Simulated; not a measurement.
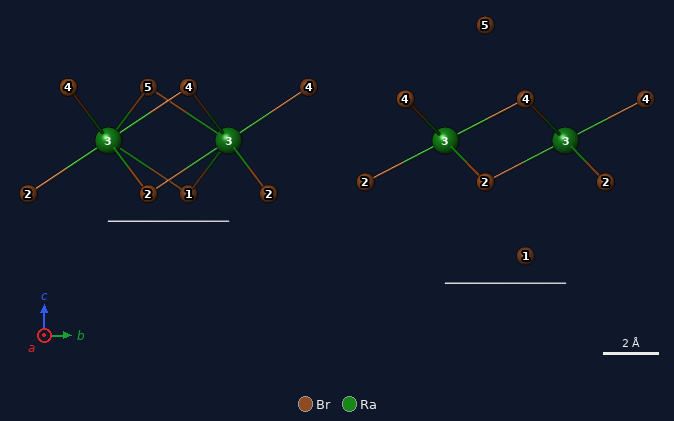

Two geometries of a slab of composition RaBr₄ (cut from the P-3m1 phase), drawn at one scale. One is the start of a relaxation, the other its converged end. Style: ball-and-stick. Shown: the cell of the calculation, outlined in the plane, without the vacuum, along the a axis.

The calculation used DFT PBE+D3(BJ), scalar-relativistic, plane waves, PAW. Set-up: plane-wave cutoff 600 eV; k-point mesh 6 × 6 × 1; occupations gaussian; smearing width 0.05 eV; no spin polarisation; dipole correction; atoms relaxed in a fixed cell; force threshold 0.02 eV/Å; at most 60 steps.

Question: Which one is relaxed?

Answer: The left one is the relaxed one. The slab is the (0 0 1) face of RaBr2. The largest moves relative to the structure's centre, 2.28 Å, are those of Br1 and Br5. Br1 goes along the normal (+c). Ra stays in place. The cell doesn't change. Some distances before and after: Br1–Ra3 5.159 → 3.532 Å, Br1–Br2 4.001 → 2.941 Å, Br2–Ra3 3.312 → 3.531 Å. New near contacts form: Br1–Ra3 (5.16 → 3.53 Å), Ra3–Br5 (5.16 → 3.53 Å). Among the angles between lasting bonds that change: Ra3–Br2–Ra3 100.5° → 92.3°, Br2–Ra3–Br2 100.5° → 92.3°, Br2–Ra3–Br4 79.5° → 87.7°. Over 13 geometry steps the energy falls by 1.363 eV per cell of the calculation. The largest force component goes from 0.16 to 0.01 eV/Å.

The PBE+D3(BJ) relaxation behind this (5 atoms in its input) took 2.4 min on 2 threads of Arm Neoverse V2, with a peak memory of 1.6 GiB. The command was `dft run input.yaml --threads 2 --pin off --max-ram 4096MiB --backend cpu --events-out ev --progress --plain --runs-dir out`. The host was shared, so the time is rough. The program was a development build.
